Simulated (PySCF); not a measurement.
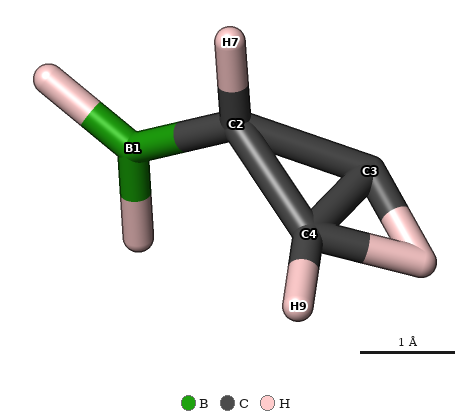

The structure as given in the input (stick view, seen at a tilt; atoms are numbered from 1 in the order of the input).

## C3H5B: ts calculation

The run: ts calculation of C3H5B. Method and program: HF/ANO-pVDZ, RHF (PySCF 2.14.0).

The run did not end well.

### Input file (calc.py)
```python
from pyscf import gto, scf
from pyscf.geomopt.geometric_solver import kernel as optimise

mol = gto.M(
    atom=[
    ('B', (-0.530390, 1.176660, -0.655140)),
    ('C', (0.470150, 0.114350, -0.195300)),
    ('C', (0.017640, -1.327330, 0.094460)),
    ('C', (0.272870, -0.627910, 1.139530)),
    ('H', (-0.181530, 2.065830, -1.331080)),
    ('H', (-1.651510, 1.095770, -0.326530)),
    ('H', (1.513280, 0.198290, -0.507530)),
    ('H', (-0.091240, -1.841930, 1.253198)),
    ('H', (0.362540, -0.478440, 2.185240)),
],
    max_memory=1860,
    basis='ano-pvdz',
    verbose=3,
)

calc0 = scf.RHF(mol)
converged, mol_eq = optimise(calc0, maxsteps=60, transition=True, hessian=True)
print('converged:', converged)
print(mol_eq.tostring())

calc0.reset(mol_eq)
mol = mol_eq
calc0.kernel()
e_tot = calc0.e_tot
print('E = %.10f Eh' % e_tot)
```

Run on 1 thread of Arm Neoverse V1, 24 GiB of memory available, shared host.

Run as:
```bash
OMP_NUM_THREADS=1 python calc.py
```

### The program's output
```
converged SCF energy = -140.962023496005
```

### Outcome

- outcome: stopped at the time limit
- basis functions: 81
- wall time: 35 min
- peak memory: 0.18 GiB

### Diagnosis

The run was cut off by its time limit, so the output is incomplete.
